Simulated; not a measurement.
The system is Rh(100), strained.

The structure is that after relaxation.

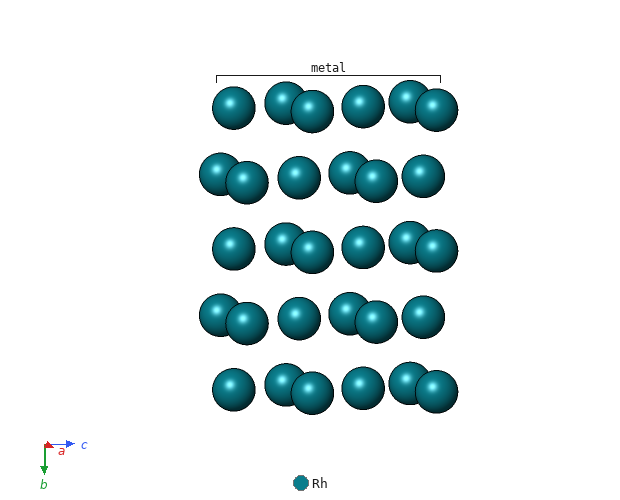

The structure (rhodium blue). 1×2×1 cells are drawn. Some periodic images of atoms are drawn too.

The cell holds 8 atoms: 8 Rh. Cell: a = 3.924 Å, b = 3.924 Å, c = 23.555 Å, α = 90.0°, β = 90.0°, γ = 90.0°. Vacuum lies along c.

```
Rh
1.0
     3.92444    0.00000    0.00000
     0.00000    3.92444    0.00000
     0.00000    0.00000   23.55494
Rh
8
Direct
  0.00000 0.50000 0.38209
  0.50000 0.00000 0.38209
  0.00000 0.00000 0.46070
  0.50000 0.50000 0.46070
  0.00000 0.50000 0.53752
  0.50000 0.00000 0.53752
  0.00000 0.00000 0.60983
  0.50000 0.50000 0.60983
```

Computed with an electronic-structure code: plane-wave DFT, LDA, built-in PAW. Settings: cutoff 420 eV, 10×10×1 k-mesh, smearing width 0.1 eV, metal Rh(100), film AgCl (001), metal strain 3.27 %, registry anion over metal, PAW set soft 2. Values taken over the cell's volume include its vacuum.

Running mean over 1.852 and then 2.775 Å of the planar mean; the ramp of the sawtooth is left out.

**Question.** Predict the electron's electrostatic potential energy less the Fermi level against z.

In the vacuum the potential turns flat, and its height over the Fermi level, 5.47 eV, is the work function of the face beside that plateau.

The electron's electrostatic potential energy less the Fermi level by z:

```tsv
z (Å)	electron's electrostatic potential energy less the Fermi level (eV)
3	5.44
4	5.44
5	5.43
6	5.20
7	2.71
8	-3.06
9	-8.92
10	-11.9
11	-12.5
12	-12.9
13	-13.2
14	-11.5
15	-5.73
16	0.750
17	4.79
18	5.42
19	5.47
20	5.47
```

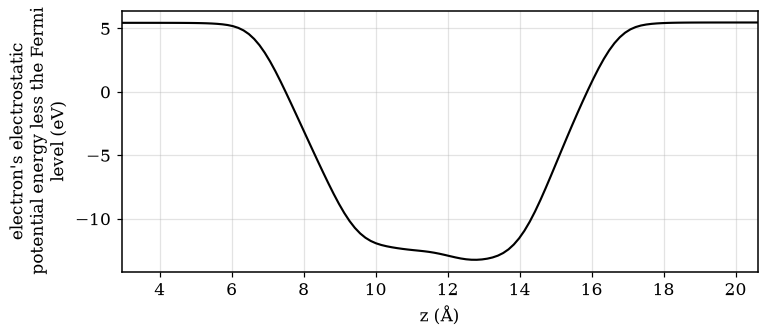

Electron's electrostatic potential energy less the Fermi level, plotted against z.

Measured cost of this study's runs, whether or not they are used above (LDA, cutoff 420 eV), all on 4 threads of Arm Neoverse V1, shared host:

| run | formula | atoms | k-mesh | runs | wall time |
| --- | --- | --- | --- | --- | --- |
| relaxation of atoms | Rh | 8 | 10×10×1 | 1 | 76 s |
| relaxation of atoms | AgRh8Cl | 10 | 10×10×1 | 1 | 2.5 min |
| SCF | AgRh8Cl | 10 | 10×10×1 | 2 | 48 to 51 s each |
| relaxation of atoms and DOS | AgRh4Cl | 12 | 10×10×1 | 1 | 4.3 min |
| SCF | AgRh4Cl | 12 | 10×10×1 | 2 | 69 to 72 s each |
| relaxation of atoms | Ag3Rh8Cl3 | 14 | 10×10×1 | 1 | 5.7 min |
| SCF | Ag3Rh8Cl3 | 14 | 10×10×1 | 2 | 94 s each |
| relaxation of atoms | Ag5Rh8Cl5 | 18 | 10×10×1 | 1 | 14 min |
| SCF | Ag5Rh8Cl5 | 18 | 10×10×1 | 2 | 2.6 to 2.7 min each |
| SCF (altered settings) | AgRh8Cl | 10 | 3×3×1 | 1 | 5.9 s |

[Logs are printed without paths, hosts, clocks, repeated set-up lines and the standing remarks that a program may print on its own settings, such as how far it seeks lower states.]

[Hosts, paths, dates, database ids (printed as entryN), source tags and the programs' standing remarks are cut or masked in the printed files.]

[Maps of the electrostatic potential energy from the program leave out the sawtooth potential of an applied field or a dipole correction, so their vacuum need not be flat; planar profiles and work functions include it.]
